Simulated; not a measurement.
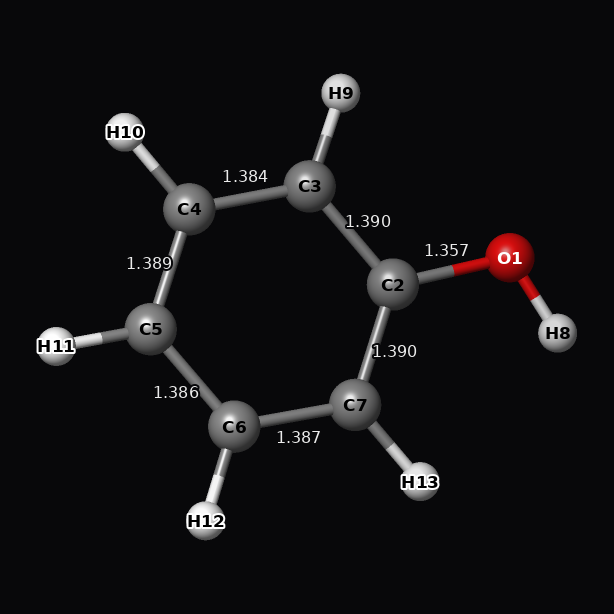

Bond lengths are marked in Å; every bond is drawn as one stick. Computed geometry: PBE0-D4/def2-TZVP optimisation.

**Assign a bond order to each marked bond.**

O1–C2 single; C2–C3 aromatic; C2–C7 aromatic; C3–C4 aromatic; C4–C5 aromatic; C5–C6 aromatic; C6–C7 aromatic.

**Give the structure as SMILES.**

Oc1ccccc1

A run of the PBE0-D4/def2-TZVP relaxation behind this needed 27 s of wall time on one NVIDIA H100 GPU, with 2 threads of AMD EPYC 7R13. Shared host and GPU; development build.
